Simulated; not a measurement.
FHOSi···H2O

Input

```
crystal:
  periodic: [false, false, false]
  atoms:
    - {symbol: Si, position_ang: [0.972071, -0.434761, 0.774306]}
    - {symbol: F, position_ang: [1.233061, -0.900628, -0.784666]}
    - {symbol: H, position_ang: [-1.189856, -0.931073, -0.705696]}
    - {symbol: O, position_ang: [-1.209277, -0.691208, 0.229070]}
    - {symbol: O, position_ang: [0.829633, 1.210085, 0.551915]}
    - {symbol: H, position_ang: [-1.571986, 0.201307, 0.278841]}
    - {symbol: H, position_ang: [0.936453, 1.546176, -0.343768]}
basis:
  gaussian: {orbitals: def2-TZVPP}
hamiltonian: {xc: pbe0, dispersion: d4}
output: {orbitals: {seedname: orbitals}}
```

Run with:

```sh
dft run in.yaml --threads 2 --pin off --events-out ev --progress --plain --max-ram 4352MiB
```

The reactant side of a reaction path; geometry: PBE0-D4/def2-TZVP.

Level of theory: RKS PBE0-D4/def2-TZVPP.

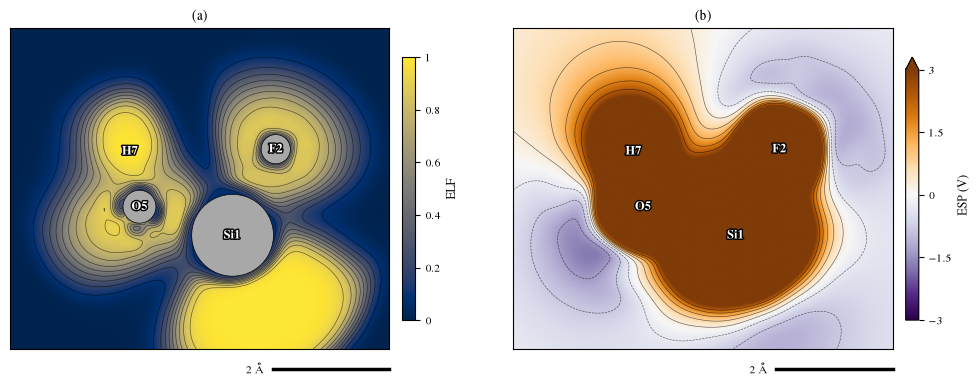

Figure 1. (a) electron localisation function; (b) molecular electrostatic potential on the plane of atoms F2, Si1 and O5. Grey discs cover the atomic cores in the ELF map.

**What does the map show?**

- The section cuts through Si, F, O and H sites.
- Si–F (1.65 Å): the ELF peaks at about 0.85 in the valence shell of F, 0.6 Å from its nucleus, and is about 0.45 at the midpoint.
- Si–O (1.67 Å): the ELF peaks at about 0.90 between the atoms (a polar covalent bond).
- O–H (0.96 Å): the ELF climbs to about 1 towards the hydrogen, as it does in any bond to H; an ordinary covalent bond to hydrogen.
- The ELF also peaks beside Si1, O5 and F2, away from the bonds: lone-pair regions.
- Outside the dense part of the complex the potential is most negative (−1.7 V) near O5.

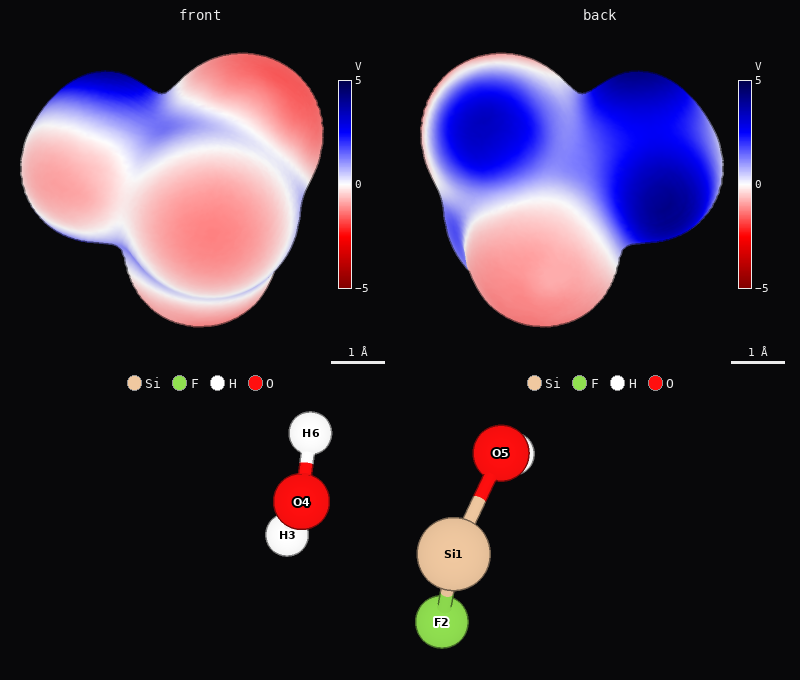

Figure 2. The electrostatic potential painted on the density surface at 0.004 e/bohr³, seen from the front and from behind; red is negative and blue positive. The bare structure is drawn below in the same view.

**Where is the surface potential most negative and most positive?**

The most negative region (about −1.6 V) lies over O5, the most positive (about +4.1 V) over H3 and H6. O5 is a likely acceptor of a hydrogen bond.

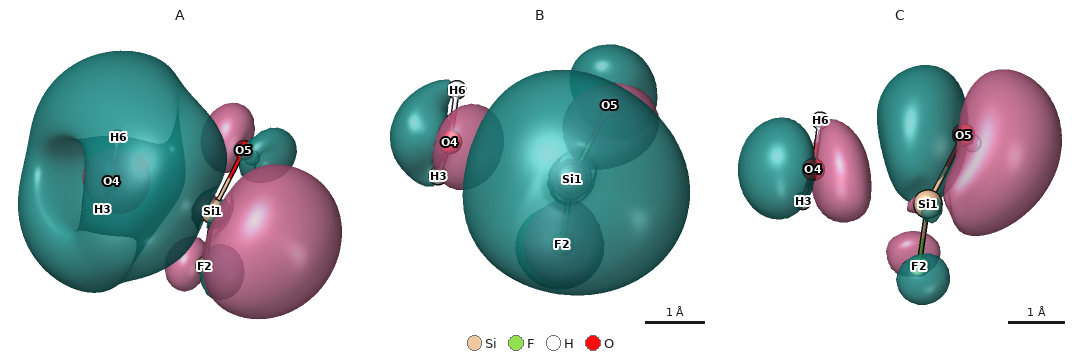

Figure 3. Three frontier orbitals at ±0.06 Å⁻³ᐟ² (teal and pink are the two phases), in no order.

**Order the three orbitals by energy and name them.**

C is the HOMO−1 (−9.53 eV). It lies mainly on O5 (about 70 %) and O4 (about 10 %); largely a lone pair of O5. B is the HOMO (−6.69 eV). It lies mainly on Si1 (about 75 %), O5 (about 10 %) and F2 (about 10 %). A is the LUMO (−0.21 eV). It lies mainly on Si1 (about 50 %), H6 (about 15 %), H3 (about 10 %), O4 (about 10 %) and O5 (about 5 %).

**What is the HOMO–LUMO gap?**

6.48 eV between the orbital energies.

Cost: the PBE0-D4/def2-TZVPP run behind this (7 atoms in its input) took 1.8 s of wall time on 2 threads of Intel Xeon 6975P-C. The host was shared, so the time is rough. The program was a development build.
